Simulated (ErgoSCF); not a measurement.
# KSH (SMILES [SH][K]): UB1LYP/Turbomole-DZP

Aim: the energy difference between two shapes of KSH at UB1LYP/Turbomole-DZP, from 2 runs. 

Program for the calculation: ErgoSCF 3.8.

7 further runs of the same task are left out: 3 that didn't finish, 4 set aside as unsound or not needed.

## Step 1: Starting point

KSH: 3 atoms, total charge 0, spin state singlet. As SMILES, `[SH][K]`. Geometry: a GFN2-xTB relaxation, a rough one for these elements and not checked as a minimum.

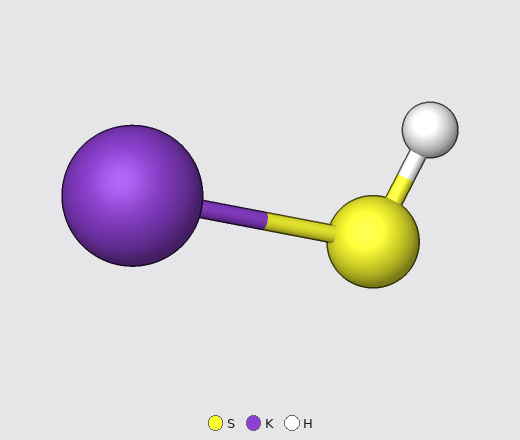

Viewed from a chosen angle; sulfur yellow, potassium purple, hydrogen white.

## Step 2: The energy at UB1LYP/Turbomole-DZP

job.ego

```
set_nthreads("env")
XC.type = "Turbo"
basis = "Turbomole-DZP"
scf.output_mulliken_pop = 1
tmpdir = "."
scf.max_number_of_iterations = 80
scf.use_diagonalization = 1
scf.starting_guess_disturbance = 0.05
scf.force_unrestricted = 1
molecule_inline Angstrom
S  -0.621650 -0.581530 -0.410130
K  1.802300 -0.022440 0.985850
H  -1.180650 0.603970 -0.575730
EOF
run "Combine hf=0.25 slater=0.75 becke=0.75 lyp=1"
```

Command:

```console
$ ergo < job.ego
```

The program printed:

```text
[...]
INDF Weighted mixed functional:
[...]
INSC Energy   1 =       -542.68983308312
[...]
INDE E_LUMO =         -0.04639733559
[...]
INSC Energy  17 =       -998.70794480098  ( diff     -0.000000000007049 )
[...]
RESC CONVERGED after  17 iterations.
RESC FINAL ENERGY:       -998.70794480098
RESC FINAL <S2> =          0.00000000000
[...]
INSC SCF: dipole_moment_x [atomic units] =       3.29374936
INSC SCF: dipole_moment_y [atomic units] =       0.96729086
INSC SCF: dipole_moment_z [atomic units] =       1.92159436
[...]
```

Wall time 19 s (1 thread of Intel Xeon at 2.50GHz (Skylake/Cascade Lake), shared host); peak memory 0.27 GiB.

## Step 3: The distorted shape at the same level

input.ego

```
set_nthreads("env")
molecule_inline Angstrom
S  -0.569005 -0.517875 -0.405156
K  1.790459 -0.003846 1.014473
H  -1.200314 0.575656 -0.586371
EOF
scf.force_unrestricted = 1
XC.type = "Turbo"
scf.use_diagonalization = 1
basis = "Turbomole-DZP"
spin_polarization = 0
scf.output_mulliken_pop = 1
tmpdir = "."
scf.starting_guess_disturbance = 0.05
scf.max_number_of_iterations = 80
run "Combine hf=0.25 slater=0.75 becke=0.75 lyp=1"
```

Command:

```console
$ ergo input.ego
```

The program printed:

```text
[...]
INDF Weighted mixed functional:
[...]
INSC Energy   1 =       -542.83694532905
[...]
INDE E_LUMO =         -0.04520188373
[...]
INSC Energy  17 =       -998.70390529349  ( diff     -0.000000000006821 )
[...]
RESC CONVERGED after  17 iterations.
RESC FINAL ENERGY:       -998.70390529349
RESC FINAL <S2> =          0.00000000000
[...]
INSC SCF: dipole_moment_x [atomic units] =       3.21291370
INSC SCF: dipole_moment_y [atomic units] =       0.91815557
INSC SCF: dipole_moment_z [atomic units] =       1.96833273
[...]
```

Run time: 18 s. Hardware: 1 thread of Intel Xeon at 2.50GHz (Skylake/Cascade Lake), shared host; peak memory 0.27 GiB.

## Step 4: What came out

Level: UB1LYP/Turbomole-DZP.

| quantity | value |
| --- | --- |
| first shape: total energy | -998.70794 Eh |
| first shape: dipole moment | 10.00 D |
| distorted shape: total energy | -998.70391 Eh |
| distorted shape: dipole moment | 9.86 D |
| energy change with the atoms displaced | 0.110 eV |

With the atoms displaced the energy rises by 0.11 eV (2.5 kcal/mol). The first shape isn't relaxed at this level, so the change isn't measured from a minimum.
